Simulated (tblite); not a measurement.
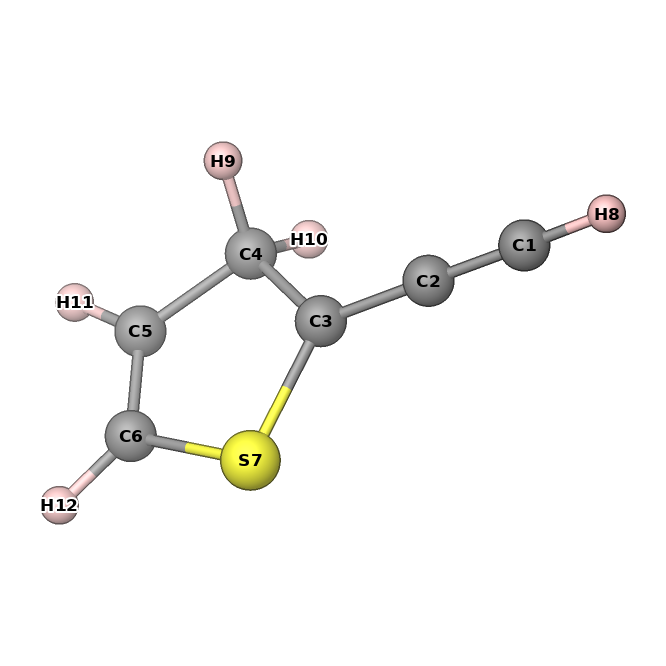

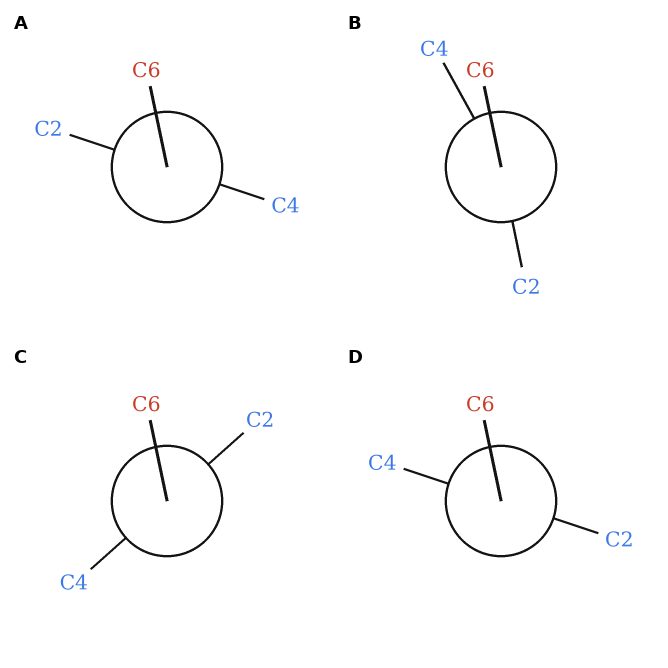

Atoms fade into the background with distance from the viewer. Bonds that would overlap in a projection are set slightly apart. The species is neutral and a spin doublet. The computed structure is the end point of a GFN2-xTB optimisation. A GFN2-xTB frequency run at this geometry shows a minimum.

Which Newman projection shows the view along S7–C3, with S7 in front?

B. The torsion angle C6–S7–C3–C4 is 0°, synperiplanar (eclipsed).

Run time: the GFN2-xTB harmonic vibrations run behind this (12 atoms in its input) took 0.31 s (wall time) on one thread of Arm Neoverse V1, with a peak memory of 0.18 GiB. The host was shared, so the time is rough.
